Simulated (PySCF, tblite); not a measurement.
# C₃H₆O₂S: Lewis adducts, NMR shifts

Wanted: Lewis adducts, NMR shifts for C₃H₆O₂S (`COC(=S)OC`).

Programs: tblite 0.8.0 and PySCF 2.14.0, with routines of our own; each step states its level. All values are computed. Atoms count from 0.

## 1. The system as given

12 atoms, charge 0, multiplicity 1; geometry from: start built from the parent or by distance geometry.

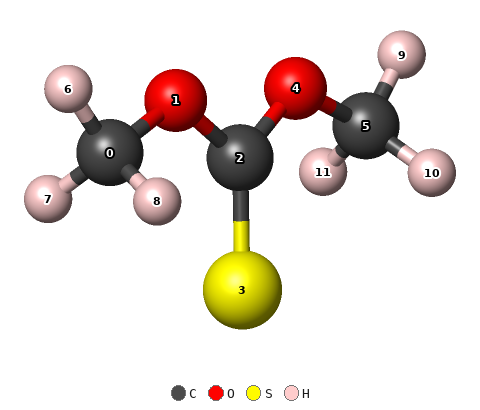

The starting geometry (carbon dark grey, oxygen red, sulfur yellow, hydrogen pink).

## 2. Relaxing the molecule with GFN2-xTB

The job: settings as JSON, then the geometry in Å.

```
{"job": {"kind": "relax", "xc": "GFN2-xTB", "basis": "xTB"}, "charge": 0, "multiplicity": 1}
C     -2.392500     0.353500     0.021600
O     -1.051500     0.775500     0.174800
C      0.009700    -0.094600    -0.007700
S     -0.151100    -1.658600    -0.498300
O      1.155800     0.560100     0.234600
C      2.422000    -0.088700     0.074000
H     -3.040500     1.228700     0.242800
H     -2.584000     0.072300    -1.004400
H     -2.653000    -0.448600     0.725800
H      3.197600     0.643900     0.331200
H      2.512400    -0.923700     0.779900
H      2.577500    -0.421300    -0.949700
```

Launch:

```bash
$ OMP_NUM_THREADS=1 python redox_run.py task.json out
```

The driver reads the jobs from task.json and runs them one after another.

Log:

```text
step      E/eV     max force
  0    -567.33277    1.637
  1    -567.39449    0.508
  2    -567.41554    0.400
  3    -567.43538    0.557
  4    -567.45942    0.416
  5    -567.47084    0.236
  6    -567.47747    0.215
  7    -567.48254    0.194
  8    -567.48721    0.218
  9    -567.49079    0.173
 10    -567.49377    0.172
 11    -567.49691    0.221
 12    -567.50051    0.221
 13    -567.50361    0.193
 14    -567.50582    0.121
 15    -567.50790    0.210
 16    -567.51060    0.285
 17    -567.51352    0.256
 18    -567.51573    0.125
 19    -567.51688    0.075
 20    -567.51740    0.069
 21    -567.51769    0.047
 22    -567.51779    0.025
 23    -567.51781    0.009
```

The steps of the relaxation:

```tsv
step	energy from step 0 (eV)	largest force (eV/Å)
0	0.0000	1.6369
1	-0.0617	0.5081
2	-0.0828	0.4000
3	-0.1026	0.5570
4	-0.1267	0.4162
5	-0.1381	0.2355
6	-0.1447	0.2153
7	-0.1498	0.1936
8	-0.1544	0.2182
9	-0.1580	0.1726
10	-0.1610	0.1720
11	-0.1641	0.2214
12	-0.1677	0.2211
13	-0.1708	0.1928
14	-0.1730	0.1211
15	-0.1751	0.2105
16	-0.1778	0.2847
17	-0.1807	0.2559
18	-0.1830	0.1246
19	-0.1841	0.0749
20	-0.1846	0.0685
21	-0.1849	0.0468
22	-0.1850	0.0249
23	-0.1850	0.0090
```

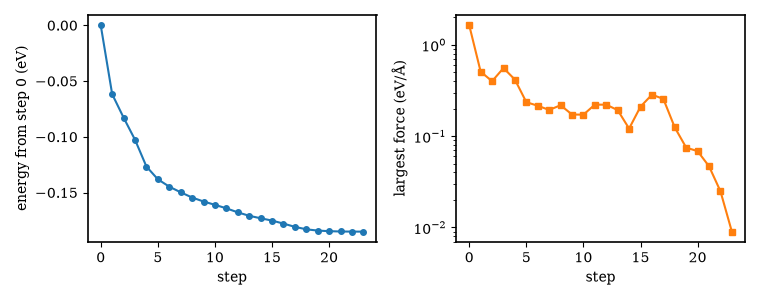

Energy and force, step by step.

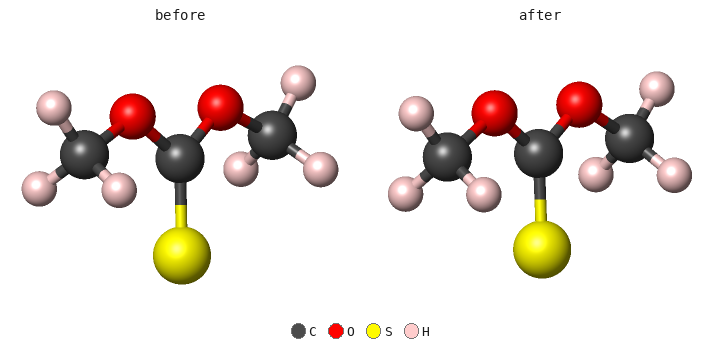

The geometry before (left) and after (right).

Close pairs (by a distance rule), those that changed most:

```tsv
bond	before (Å)	after (Å)	change (Å)
O1–C2	1.384	1.326	-0.058
C0–H6	1.111	1.087	-0.024
C2–O4	1.342	1.326	-0.016
O4–C5	1.432	1.416	-0.016
C2–S3	1.647	1.632	-0.015
C0–H7	1.081	1.093	+0.012
C5–H9	1.097	1.087	-0.010
C0–H8	1.099	1.093	-0.006
```

The end geometry stands in the next job.

## 3. Harmonic vibrations with GFN2-xTB

The job: settings as JSON, then the geometry in Å.

```
{"job": {"kind": "ir", "xc": "GFN2-xTB", "basis": "xTB"}, "charge": 0, "multiplicity": 1}
C     -2.320314     0.332297     0.016528
O     -1.016234     0.845037     0.220514
C      0.001800     0.020379     0.015549
S     -0.136303    -1.536709    -0.454170
O      1.149558     0.643170     0.245952
C      2.341346    -0.102282     0.074303
H     -2.997868     1.155012     0.229387
H     -2.443480    -0.008857    -1.014170
H     -2.514125    -0.507017     0.688791
H      3.153994     0.581129     0.307073
H      2.358440    -0.961840     0.748835
H      2.425582    -0.461691    -0.954128
```

Log:

```text
mode    cm-1     km/mol
  1     118.8      9.63
  2     130.8      0.01
  3     144.0      0.01
  4     198.2      0.00
  5     220.4      3.28
  6     259.6     13.57
  7     467.7      0.79
  8     537.5      3.81
  9     564.1     39.58
 10     735.7     20.43
 11    1005.1      9.08
 12    1087.0     38.09
 13    1117.0      0.04
 14    1119.4      3.96
 15    1134.9      0.39
 16    1136.5      0.03
 17    1262.3    501.24
 18    1317.8    389.78
 19    1392.5     49.88
 20    1400.2     40.46
 21    1439.2      3.77
 22    1439.4     29.81
 23    1458.1     11.88
 24    1461.3     36.95
 25    2965.9      1.89
 26    2966.8     19.49
 27    2977.8      5.30
 28    2979.0     12.75
 29    3045.7      6.89
 30    3047.5      5.90
ZPE 234.049  H(298)-E 255.881  G(298)-E 152.675 kJ/mol  S 346.16 J/(mol K)
```

Which atoms move in the most intense modes:

```tsv
cm⁻¹	km/mol	atoms
564	39.6	C2 82 %
1087	38.1	O1 18 %, O4 17 %, C0 12 %, C5 12 %
1262	501.2	C2 60 %, O4 17 %, O1 17 %
1318	389.8	C2 57 %, O1 11 %, O4 11 %
1392	49.9	H9 17 %, H6 16 %, H11 13 %, H10 13 %
1400	40.5	H6 16 %, H9 15 %, H7 12 %, H8 12 %
1439	29.8	H9 42 %, H10 18 %, H11 18 %
1461	37.0	H8 24 %, H7 24 %, H10 20 %, H11 20 %
```

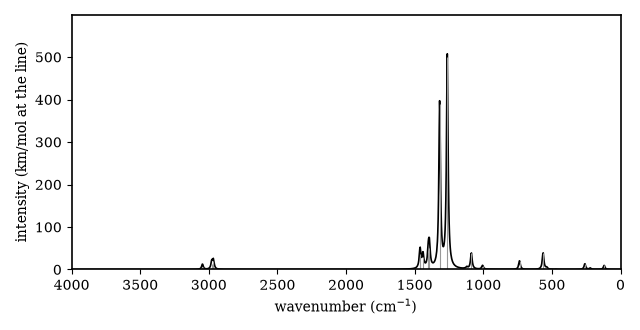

The infrared spectrum from these modes, unscaled. Lines are broadened to a width of 14 cm⁻¹ (Lorentzian).

## 4. Relaxing the molecule at PBE0-D3(BJ)/ma-def2-SVP

The job, as its differences from that of step 3:

```diff
@@ -1,2 +1,2 @@
-{"job": {"kind": "ir", "xc": "GFN2-xTB", "basis": "xTB"}, "charge": 0, "multiplicity": 1}
+{"job": {"xc": "PBE0", "basis": "ma-def2-SVP", "d3": "d3bj", "grid": 1, "kind": "geom"}, "charge": 0, "multiplicity": 1}
 C     -2.320314     0.332297     0.016528
```

Log:

```text
step   0  E = -665.81261507  max force = 0.014817
step   1  E = -665.81303202  max force = 0.006317
step   2  E = -665.81312736  max force = 0.006096
step   3  E = -665.81368553  max force = 0.003931
step   4  E = -665.81400564  max force = 0.001584
step   5  E = -665.81410203  max force = 0.001033
step   6  E = -665.81413523  max force = 0.001214
step   7  E = -665.81420163  max force = 0.001287
step   8  E = -665.81420854  max force = 0.000252
optimisation converged
```

Wall time 1.7 min (1 thread of Intel Xeon Platinum 8375C at 2.90GHz, shared host); peak memory 0.57 GiB.

The steps of the relaxation:

```tsv
step	energy from step 0 (eV)	largest force component (eV/Å)
0	0.0000	0.7619
1	-0.0113	0.3248
2	-0.0139	0.3135
3	-0.0291	0.2021
4	-0.0378	0.0815
5	-0.0405	0.0531
6	-0.0414	0.0624
7	-0.0432	0.0662
8	-0.0434	0.0130
```

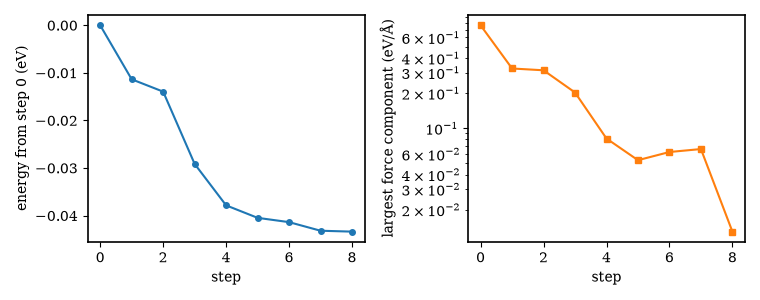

Energy and force, step by step.

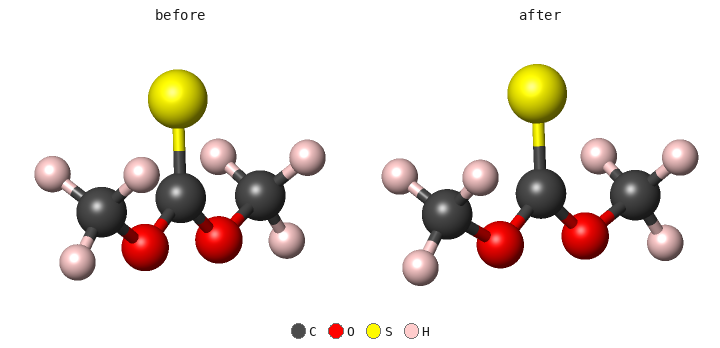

The geometry before (left) and after (right).

Close pairs (by a distance rule), those that changed most:

```tsv
bond	before (Å)	after (Å)	change (Å)
C2–S3	1.632	1.650	+0.018
C0–H6	1.087	1.096	+0.009
C5–H9	1.087	1.096	+0.009
C2–O4	1.326	1.317	-0.009
O1–C2	1.326	1.317	-0.009
C5–H11	1.093	1.100	+0.007
C0–H7	1.093	1.100	+0.007
C0–H8	1.093	1.100	+0.007
```

The end geometry stands in the next job.

```tsv
at the end point	value
point group (found at 0.08 Å tolerance)	C2v
rotational constants (GHz, main isotopes)	4.669, 2.340, 1.590
dipole moment (D)	1.00
```

## 5. Harmonic vibrations (C₃H₆O₂S): PBE0-D3(BJ)/ma-def2-SVP

The job: settings as JSON, then the geometry in Å.

```
{"job": {"xc": "PBE0", "basis": "ma-def2-SVP", "d3": "d3bj", "grid": 2, "kind": "hessian"}, "charge": 0, "multiplicity": 1}
C     -2.324579     0.241105     0.303009
O     -1.001821     0.743451     0.337325
C     -0.003004    -0.046588     0.000219
S     -0.126883    -1.620407    -0.479842
O      1.112617     0.644530     0.113691
C      2.345728     0.025178    -0.202737
H     -2.963647     1.073896     0.618085
H     -2.588017    -0.086311    -0.713507
H     -2.432568    -0.611641     0.989292
H      3.110612     0.793435    -0.041697
H      2.522743    -0.841291     0.451216
H      2.351061    -0.313603    -1.249235
```

Log:

```text
coarse grid: 10776 points
cycle   1  E = -665.6440711747  dE =  8.689e-01  |g| = 6.366e-01  |ddm| = 3.971e+00
cycle   2  E = -665.5454249625  dE =  9.865e-02  |g| = 9.517e-01  |ddm| = 1.945e+00
cycle   3  E = -665.7277334173  dE = -1.823e-01  |g| = 8.177e-02  |ddm| = 1.235e+00
cycle   4  E = -665.7287205075  dE = -9.871e-04  |g| = 5.633e-02  |ddm| = 1.976e-01
cycle   5  E = -665.7294638878  dE = -7.434e-04  |g| = 1.348e-02  |ddm| = 1.070e-01
cycle   6  E = -665.7295100582  dE = -4.617e-05  |g| = 2.421e-03  |ddm| = 2.446e-02
cycle   7  E = -665.7295116982  dE = -1.640e-06  |g| = 3.308e-04  |ddm| = 5.828e-03
final grid: 100024 points
cycle   8  E = -665.8142110388  dE = -1.974e-05  |g| = 1.145e-02  |ddm| = 4.973e-02
cycle   9  E = -665.8141884955  dE =  2.254e-05  |g| = 1.597e-02  |ddm| = 2.527e-02
cycle  10  E = -665.8142364129  dE = -4.792e-05  |g| = 1.373e-03  |ddm| = 1.466e-02
cycle  11  E = -665.8142368587  dE = -4.458e-07  |g| = 2.050e-04  |ddm| = 1.838e-03
cycle  12  E = -665.8142368661  dE = -7.386e-09  |g| = 1.373e-04  |ddm| = 8.082e-04
cycle  13  E = -665.8142368712  dE = -5.091e-09  |g| = 2.774e-05  |ddm| = 2.309e-04
cycle  14  E = -665.8142368713  dE = -1.676e-10  |g| = 3.278e-06  |ddm| = 4.571e-05
cycle  15  E = -665.8142368713  dE = -4.093e-12  |g| = 9.638e-07  |ddm| = 7.239e-06
converged SCF energy = -665.8142368713

mode    cm-1
  1     126.1
  2     150.4
  3     172.1
  4     221.5
  5     253.6
  6     285.7
  7     516.9
  8     580.9
  9     668.1
 10     728.8
 11    1046.2
 12    1169.7
 13    1174.7
 14    1176.3
 15    1190.0
 16    1201.6
 17    1354.1
 18    1358.4
 19    1452.1
 20    1452.3
 21    1465.7
 22    1471.1
 23    1487.3
 24    1488.8
 25    3068.5
 26    3068.6
 27    3169.4
 28    3170.5
 29    3207.2
 30    3207.5
ZPE 245.737  H(298)-E 266.587  G(298)-E 165.415 kJ/mol  S 339.33 J/(mol K)
```

Wall time 7.5 min (1 thread of Intel Xeon Platinum 8375C at 2.90GHz, shared host); peak memory 2 GiB.

Zero-point energy 245.74 kJ/mol (xTB gave 234.05).

## 6. Single point (C3H6O2S): wB97X-D3(BJ)/ma-def2-TZVP

Geometry: PBE0-D3(BJ)/ma-def2-SVP.

The job, as its differences from that of step 5:

```diff
@@ -1,2 +1,2 @@
-{"job": {"xc": "PBE0", "basis": "ma-def2-SVP", "d3": "d3bj", "grid": 2, "kind": "hessian"}, "charge": 0, "multiplicity": 1}
+{"job": {"kind": "sp", "xc": "wB97X", "basis": "ma-def2-TZVP", "d3": "d3bj", "grid": 2}, "charge": 0, "multiplicity": 1}
 C     -2.324579     0.241105     0.303009
```

Log:

```text
coarse grid: 10776 points
cycle   1  E = -666.6332860268  dE =  1.083e+00  |g| = 7.972e-01  |ddm| = 2.475e+00
cycle   2  E = -666.6354614319  dE = -2.175e-03  |g| = 8.735e-01  |ddm| = 1.035e+00
cycle   3  E = -666.7708575361  dE = -1.354e-01  |g| = 4.840e-02  |ddm| = 4.365e-01
cycle   4  E = -666.7714603985  dE = -6.029e-04  |g| = 2.386e-02  |ddm| = 8.204e-02
cycle   5  E = -666.7716079786  dE = -1.476e-04  |g| = 5.514e-03  |ddm| = 2.658e-02
cycle   6  E = -666.7716220699  dE = -1.409e-05  |g| = 1.447e-03  |ddm| = 1.666e-02
cycle   7  E = -666.7716239055  dE = -1.836e-06  |g| = 8.315e-04  |ddm| = 9.250e-03
final grid: 100024 points
cycle   8  E = -666.7714496651  dE = -4.949e-05  |g| = 7.211e-03  |ddm| = 4.561e-02
cycle   9  E = -666.7714488589  dE =  8.062e-07  |g| = 7.542e-03  |ddm| = 7.958e-03
cycle  10  E = -666.7714576184  dE = -8.759e-06  |g| = 6.251e-04  |ddm| = 3.761e-03
cycle  11  E = -666.7714576937  dE = -7.538e-08  |g| = 2.053e-04  |ddm| = 6.846e-04
cycle  12  E = -666.7714577066  dE = -1.289e-08  |g| = 5.680e-05  |ddm| = 3.193e-04
cycle  13  E = -666.7714577080  dE = -1.329e-09  |g| = 2.667e-05  |ddm| = 8.539e-05
converged SCF energy = -666.7714577080
```

Wall time 40 s (1 thread of Intel Xeon Platinum 8375C at 2.90GHz, shared host); peak memory 1.1 GiB.

Orbitals, density, ELF and potential are computed afterwards from the orbital file.

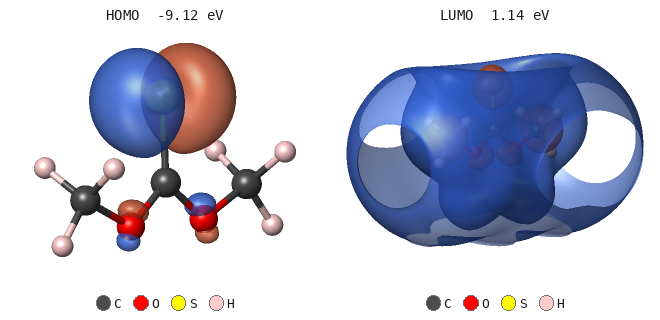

wB97X/ma-def2-TZVP orbitals near the gap, drawn at the value that encloses 70 % of each; the two colours are the two signs. The LUMO is diffuse and is cut off by the edge of the grid.

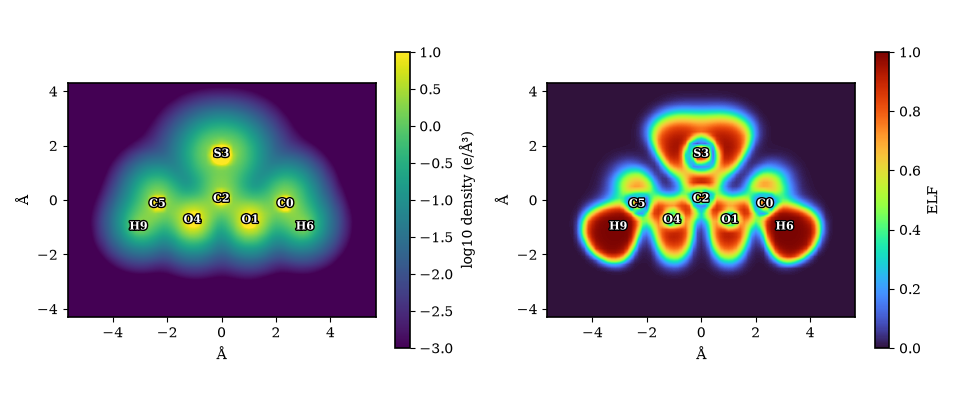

Density (left) and ELF (right) in a plane through or near 8 of the atoms.

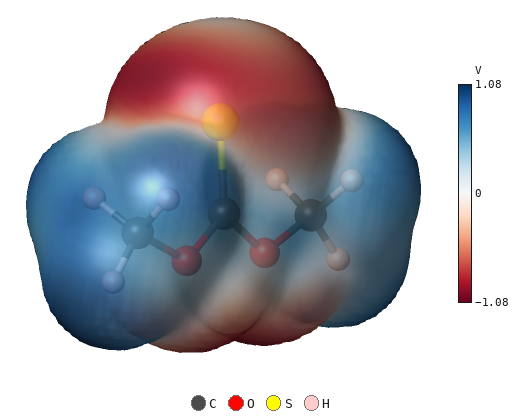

The potential that a unit positive charge feels on the 0.002 e/bohr³ surface, from -0.93 V near S3 to 1.08 V near H9.

## 7. Optimising the geometry with GFN2-xTB

This step treats C3H7O2S−, `COC([S-])OC`.

The job: settings as JSON, then the geometry in Å.

```
{"job": {"kind": "relax", "xc": "GFN2-xTB", "basis": "xTB"}, "charge": -1, "multiplicity": 1}
C     -2.308300     0.235000     0.297700
O     -1.012600     0.752100     0.314300
C      0.014400    -0.054200     0.003400
S     -0.129400    -1.605800    -0.500400
O      1.109400     0.640700     0.125000
C      2.334700     0.023500    -0.211500
H     -2.963200     1.079700     0.607100
H     -2.576600    -0.077300    -0.708500
H     -2.423600    -0.618500     0.988100
H      3.101300     0.790800    -0.036400
H      2.515800    -0.845300     0.444300
H      2.342600    -0.320300    -1.249400
H     -0.219500     0.010700    -1.065000
```

Log:

```text
step      E/eV     max force
  0    -583.55505    8.741
  1    -585.41572    3.933
  2    -586.19100    2.634
  3    -586.45346    1.742
  4    -586.67391    1.882
  5    -586.82027    1.591
  6    -586.90528    0.753
  7    -586.93038    0.359
  8    -586.94182    0.336
  9    -586.95197    0.388
 10    -586.95970    0.300
 11    -586.96370    0.138
 12    -586.96563    0.143
 13    -586.96815    0.157
 14    -586.97164    0.203
 15    -586.97560    0.181
 16    -586.97923    0.183
 17    -586.98287    0.199
 18    -586.98787    0.236
 19    -586.99500    0.293
 20    -587.00123    0.214
 21    -587.00472    0.135
 22    -587.00714    0.126
 23    -587.00945    0.179
 24    -587.01251    0.197
 25    -587.01566    0.139
 26    -587.01822    0.106
 27    -587.02006    0.091
 28    -587.02178    0.110
 29    -587.02364    0.123
 30    -587.02554    0.126
 31    -587.02742    0.110
 32    -587.02931    0.126
 33    -587.03149    0.127
 34    -587.03445    0.139
 35    -587.03884    0.178
 36    -587.04546    0.223
 37    -587.05432    0.284
 38    -587.06062    0.201
 39    -587.05721    0.341
 40    -587.06617    0.125
 41    -587.06766    0.089
 42    -587.06934    0.058
 43    -587.06968    0.053
 44    -587.07002    0.039
 45    -587.07021    0.029
 46    -587.07034    0.026
 47    -587.07042    0.021
 48    -587.07048    0.021
 49    -587.07054    0.022
 50    -587.07061    0.025
 51    -587.07068    0.019
 52    -587.07072    0.015
 53    -587.07077    0.018
 54    -587.07082    0.021
 55    -587.07087    0.023
 56    -587.07092    0.022
 57    -587.07097    0.019
 58    -587.07102    0.021
 59    -587.07110    0.024
 60    -587.07122    0.029
 61    -587.07140    0.039
 62    -587.07161    0.047
 63    -587.07181    0.045
 64    -587.07197    0.033
 65    -587.07205    0.019
 66    -587.07208    0.014
 67    -587.07211    0.013
 68    -587.07212    0.011
 69    -587.07213    0.009
```

Along the way: (not every step is listed)

```tsv
step	energy from step 0 (eV)	largest force (eV/Å)
0	0.0000	8.7409
1	-1.8607	3.9333
2	-2.6359	2.6339
3	-2.8984	1.7415
4	-3.1189	1.8822
5	-3.2652	1.5909
6	-3.3502	0.7533
7	-3.3753	0.3587
8	-3.3868	0.3362
13	-3.4131	0.1569
18	-3.4328	0.2361
23	-3.4544	0.1789
28	-3.4667	0.1098
33	-3.4764	0.1273
38	-3.5056	0.2005
43	-3.5146	0.0533
48	-3.5154	0.0211
53	-3.5157	0.0185
58	-3.5160	0.0213
63	-3.5168	0.0452
64	-3.5169	0.0334
65	-3.5170	0.0192
66	-3.5170	0.0137
67	-3.5171	0.0133
68	-3.5171	0.0109
69	-3.5171	0.0091
```

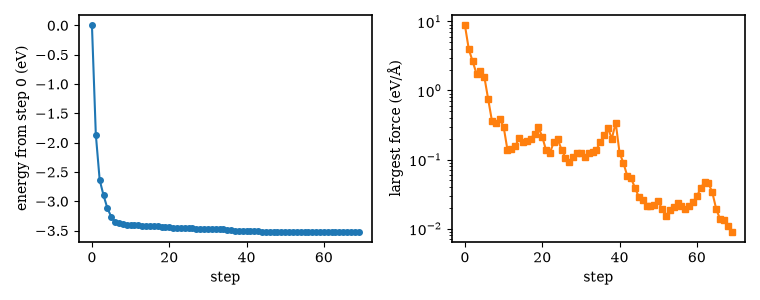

Energy and force, step by step.

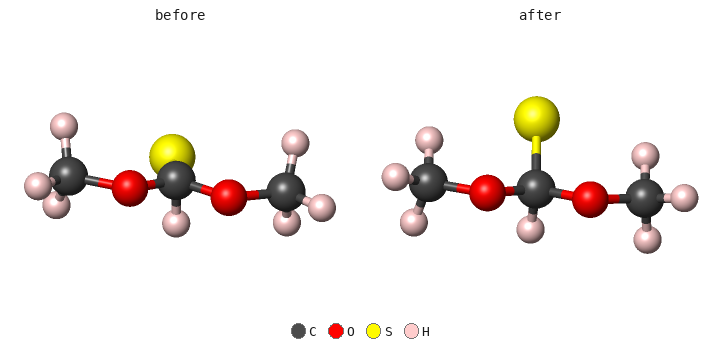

The geometry before (left) and after (right).

Distances of close pairs at the start and the end, largest changes first:

```tsv
bond	before (Å)	after (Å)	change (Å)
C2–S3	1.638	1.772	+0.134
C2–O4	1.303	1.415	+0.113
O1–C2	1.342	1.415	+0.073
C2–H12	1.096	1.125	+0.029
C0–H6	1.113	1.090	-0.022
O4–C5	1.413	1.397	-0.015
C0–H7	1.087	1.103	+0.015
C5–H11	1.093	1.103	+0.009
```

The final coordinates are the input of the step that follows.

## 8. Infrared spectrum with GFN2-xTB

The job: settings as JSON, then the geometry in Å.

```
{"job": {"kind": "ir", "xc": "GFN2-xTB", "basis": "xTB"}, "charge": -1, "multiplicity": 1}
C     -2.313220     0.259901     0.226193
O     -1.040608     0.811796     0.390656
C     -0.024012    -0.027913    -0.122680
S     -0.023195    -1.678616     0.521730
O      1.153073     0.715867     0.130215
C      2.306134     0.044987    -0.285246
H     -3.005840     0.871684     0.804717
H     -2.611638     0.263313    -0.835207
H     -2.324082    -0.776745     0.587967
H      3.158118     0.585273     0.128567
H      2.291475    -0.988899     0.084264
H      2.378438     0.023243    -1.385275
H     -0.159455    -0.092824    -1.237147
```

Log:

```text
mode    cm-1     km/mol
  1      86.6     15.22
  2     119.0      3.28
  3     174.7      5.48
  4     175.8      2.68
  5     221.3      7.00
  6     275.7     20.88
  7     409.0      4.73
  8     469.7      7.26
  9     476.7      5.48
 10     753.7     35.87
 11     952.4     84.08
 12     969.9    157.98
 13    1079.6    212.52
 14    1106.0      5.97
 15    1138.6     25.88
 16    1140.2      3.43
 17    1152.0      8.28
 18    1192.3     63.20
 19    1292.2     43.50
 20    1303.7    142.45
 21    1375.3     19.82
 22    1385.2     20.36
 23    1461.7     25.47
 24    1463.1      0.54
 25    1489.6      0.06
 26    1490.6      0.10
 27    2557.2    188.01
 28    2826.1     29.58
 29    2827.6    166.30
 30    2879.2     51.64
 31    2881.9     20.07
 32    2981.8     89.32
 33    2984.1     57.82
ZPE 257.752  H(298)-E 280.272  G(298)-E 173.983 kJ/mol  S 356.50 J/(mol K)
```

Which atoms move in the most intense modes:

```tsv
cm⁻¹	km/mol	atoms
952	84.1	C2 60 %
970	158.0	C2 51 %, H6 11 %
1080	212.5	O4 25 %, O1 23 %, C5 19 %, C0 18 %
1192	63.2	H6 12 %, O1 12 %, O4 12 %, H9 12 %
1304	142.4	H12 89 %
2557	188.0	H12 94 %
2828	166.3	H7 65 %, H11 25 %
2982	89.3	H9 85 %
```

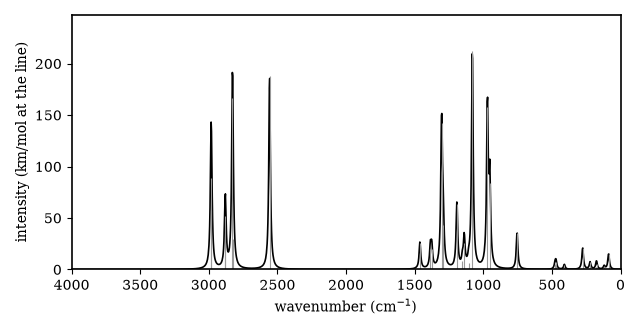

The infrared spectrum from these modes, unscaled. Lines are broadened to a width of 14 cm⁻¹ (Lorentzian).

(Part 1 of 2 ends here.)
